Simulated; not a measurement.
# Run report: BiB, single-point calculation

BiB (2 atoms in the cell), computed with DFT LDA, scalar-relativistic, plane waves, PAW, no spin polarisation.

It belongs to a series of runs on one base structure; here: volume × 1.000 of the coarse rest volume. Figures and captions count atoms from 1; the log counts them from 0 in places.

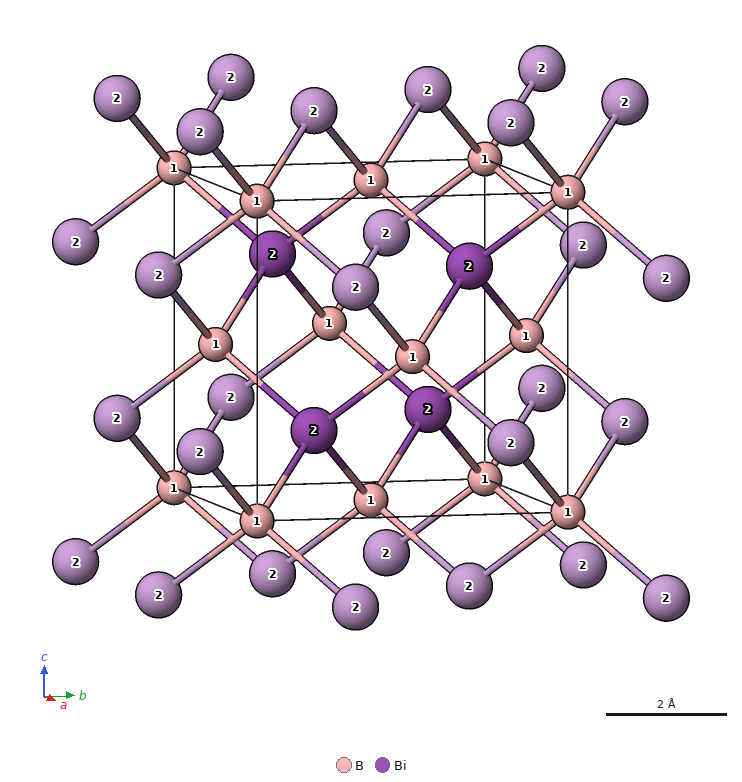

**Figure 1.** The structure as given in the input (ball-and-stick view of the cell 4 times as large as that of the calculation, set on its symmetry axes, seen slightly off an axis; neighbours outside the cell are drawn fainter; atoms are numbered from 1 in the order of the input). Near neighbours in the crystal (not all of them lie inside the picture): B has 4 Bi at 2.34 Å; Bi has 4 B at 2.34 Å.

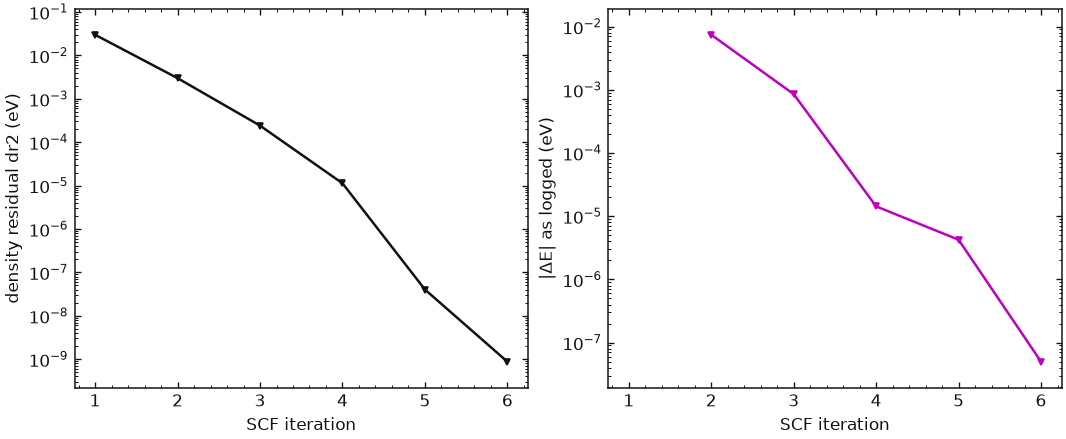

**Figure 2.** Convergence of the self-consistent field: density residual dr2 and size of the energy change against the SCF iteration. The residual falls at every step.

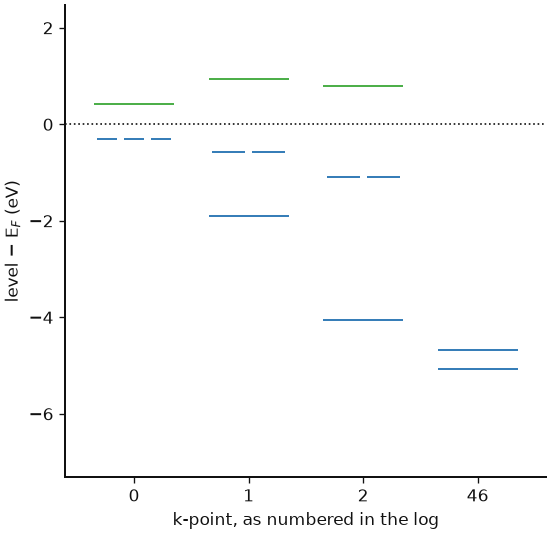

**Figure 3.** Kohn–Sham levels near the Fermi level (dotted) at the few k-points that the log prints; levels within 0.02 eV of each other stand side by side. Among these points the highest filled and lowest empty levels are 0.73 eV apart; the gap on the full mesh, 0.62 eV, has an edge at a point that isn't printed.

These pictures come from the run below.

**The input**
```yaml
crystal:
  lattice:
    - [0.0, 2.6977, 2.6977]
    - [2.6977, 0.0, 2.6977]
    - [2.6977, 2.6977, 0.0]
  atoms:
    - { symbol: B, position: [0.0, 0.0, 0.0] }
    - { symbol: Bi, position: [0.25, 0.25, 0.25] }
basis:
  ecutwfc: 420
kpoints:
  mp_grid: { grid: [10, 10, 10] }
hamiltonian:
  xc: lda
scf:
  occupations: { method: gaussian, width: 0.02 }
output:
  forces: true
  stress: true
  eigenvalues: true
```

Command:
```bash
dft run input.yaml --threads 1 --pin off --max-ram 1228MiB --backend cpu --events-out ev --progress --plain --runs-dir out
```

**Log**
```
Engine: dft, aarch64-unknown-linux-gnu
Pseudopotentials: kind: paw
Pseudopotential: B, paw, valence charge 3, recommended cutoff 420 eV (normal), B.paw
Pseudopotential: Bi, paw, valence charge 15, recommended cutoff 420 eV (normal), Bi.paw
Functional definition: SPW92
  exchange = slater_x
  correlation = pw_c
Crystal: 2 atoms, lattice volume = 39.265 Å³
Basis set: ecut = 420 eV, 749 PW (Γ)
Bands: 13, of which v1, the nominal top of the filled ones, is band 9 counted from 1 (8 counted from 0)
Symmetry: 24 space group operations
Space group: F-43m (ITA 216), of the structure as read, at distance tolerance 3.4e-5 Å
k-points: 47 of 1000 (time reversal used)
Non-local potential: B, projectors of the file, l = 0: 2, l = 1: 2, l = 2: 1
Non-local potential: Bi, projectors of the file, l = 0: 2, l = 1: 2, l = 2: 2, l = 3: 2
PAW form: soft (Blöchl's): semilocal exchange-correlation on the pseudo side does not see the compensation charge
PAW frozen core: B, regenerated for the run's functional, and the local potential with it (the file was generated under x = pbe(κ = 0.804, μ = 0.2195149727645171), c = pbe(β = 0.06672455060314922))
PAW frozen core: Bi, regenerated for the run's functional, and the local potential with it (the file was generated under x = pbe(κ = 0.804, μ = 0.2195149727645171), c = pbe(β = 0.06672455060314922))
PAW one-centre angular grid: B, 110 points (default); XC on 64 Gauss nodes
PAW one-centre angular grid: Bi, 590 points (default); XC on 64 Gauss nodes
Initial density: superposition of atomic densities (neutral atoms: chi_scale 0, normalization atom), corrected by the library's trained network
Initial wavefunctions: pseudopotential atomic-orbital guess
Functional: x = slater, c = lda
SCF iter   1: F=—  HF=-12234.039522 eV  |F-HF|=—  |Δ(HF+E_count)|=         —  Δρ=7.27e-3  dr2=2.99e-2  ethr=1.77e-3  ⟨swp⟩=5.9  Hψ=3292  notcnv=0
preconditioner: auto → none  [insulator: Δε(μ)=0.590 eV  Ē_g=19.895 eV  σ=0.020 eV  W_gap=1.00  n_scr=14 (ndim 8)  ℏωp=25.1 eV  f_vac=0.005  D(μ)=0.00/eV (n_scr^D=0)  ε∞_Penn≈2.6]
SCF iter   2: F=—  HF=-12234.032101 eV  |F-HF|=—  |Δ(HF+E_count)|=   7.42e-3  Δρ=2.70e-3  dr2=2.99e-3  ethr=1.66e-4  ⟨swp⟩=2.1  Hψ=1263  notcnv=0
SCF iter   3: F=—  HF=-12234.031248 eV  |F-HF|=—  |Δ(HF+E_count)|=   8.53e-4  Δρ=1.09e-3  dr2=2.41e-4  ethr=1.66e-5  ⟨swp⟩=2.4  Hψ=1023  notcnv=0
SCF iter   4: F=—  HF=-12234.031263 eV  |F-HF|=—  |Δ(HF+E_count)|=   1.43e-5  Δρ=2.23e-4  dr2=1.13e-5  ethr=1.34e-6  ⟨swp⟩=1.5  Hψ=633  notcnv=0
SCF iter   5: F=—  HF=-12234.031267 eV  |F-HF|=—  |Δ(HF+E_count)|=   4.24e-6  Δρ=1.41e-5  dr2=4.03e-8  ethr=6.28e-8  ⟨swp⟩=1.5  Hψ=636  notcnv=0
SCF iter   6: F=-12234.031267 eV  HF=-12234.031267 eV  |F-HF|=2.22e-10  |Δ(HF+E_count)|=   4.99e-8  Δρ=2.45e-6  dr2=8.76e-10  ethr=2.24e-10  ⟨swp⟩=3.0  Hψ=2463  notcnv=0
SCF 1 converged in 6 iterations: F = -12234.031267 eV  dr2 = 8.76e-10
  greatest PAW one-centre occupation: 0.987 electrons in one spin orbital (limit 2), on the Bi atom at site 1 (counted from 0), in its partial waves of l = 2
SCF converged after 6 iterations
Free energy (F): -12234.031267 eV
Harris-Foulkes:  -12234.031267 eV  (|F-HF|=2.22e-10)
Internal energy: -12234.031267 eV  (E = F + TS)
E sigma→0 (E₀):  -12234.031267 eV
Fermi energy:    11.381544 eV
--- Per-component energies (eV) ---
  E_band       = -81.743806
  E_kinetic    = 351.173233
  E_local      = -1516.841768  (includes V_loc(G=0)·N_el)
  E_nonlocal   = 576.292139
  E_hartree    = 491.410674
  E_xc         = -180.717803
  E_vxc        = -180.703581  (∫ρ·V_xc dr)
  E_paw        = -10427.414875  (= ΣΔE_a)
  E_vpaw       = -294.483843  (= ΣTr[D̂ρ^β])
  E_aug_tail   = -0.000514  (compensation charges beyond the density's cutoff)
  E_ewald      = -1527.973304
  E_core_change = 0.040949  (= ΣΔE_core)
  E_smearing   = -0.000000  (= −TS)
  E_closure    = 0.000000  (closes the sum)
  Σ components = -12234.031267   (vs F -12234.031267, Δ=0.00e0)
--- Forces (eV/Å), atoms counted from 1 ---
  atom   1  B      0.00000000     0.00000000    -0.00000000
  atom   2  Bi    -0.00000000    -0.00000000    -0.00000000
  max |Σ_I F_I| component: 4.07e-16 eV/Å
--- Stress (GPa, compression-positive) ---
        0.757286      -0.000000      -0.000000
       -0.000000       0.757286       0.000000
       -0.000000       0.000000       0.757286
  P = ⅓ Tr σ = 0.7573 GPa (7.573 kbar)
--- Band table (eV; the first three rows and the last of 47) ---
  k-point 0: bands = ["-12.0802", "-12.0802", "-12.0802", "-11.9726", "-11.9726", "-3.5082", "11.0726", "11.0726", "11.0726", "11.7997", "13.9109", "13.9109", "13.9109"]
  k-point 1: bands = ["-12.0794", "-12.0753", "-12.0753", "-11.9725", "-11.9725", "-3.3730", "9.4825", "10.8057", "10.8057", "12.3293", "14.2286", "14.2286", "14.2962"]
  k-point 2: bands = ["-12.0775", "-12.0640", "-12.0640", "-11.9706", "-11.9706", "-2.9765", "7.3345", "10.2815", "10.2815", "12.1743", "14.8166", "14.8166", "15.3264"]
  k-point 46: bands = ["-12.0830", "-12.0230", "-12.0031", "-11.9735", "-11.9521", "-0.2816", "3.4281", "6.3184", "6.7128", "14.1432", "14.3601", "16.9626", "17.5020"]
```

**Key numbers**

| quantity | value |
| --- | --- |
| outcome | converged |
| space group (tolerance 0.01 Å) | F-43m (216) |
| electrons treated | 18 |
| free energy | −12234.0313 eV |
| Fermi energy | 11.382 eV |
| gap on the k-point mesh | 0.62 eV |
| pressure | 0.76 GPa |
| largest force (length of the vector) | under 0.001 eV/Å |
| hardware | 1 thread of Arm Neoverse N1, 98 GiB of memory available, shared host |
| wall time | 4 s |
| peak memory | 0.3 GiB |

**Notes**

Spin–orbit coupling is left out, which matters for Bi.
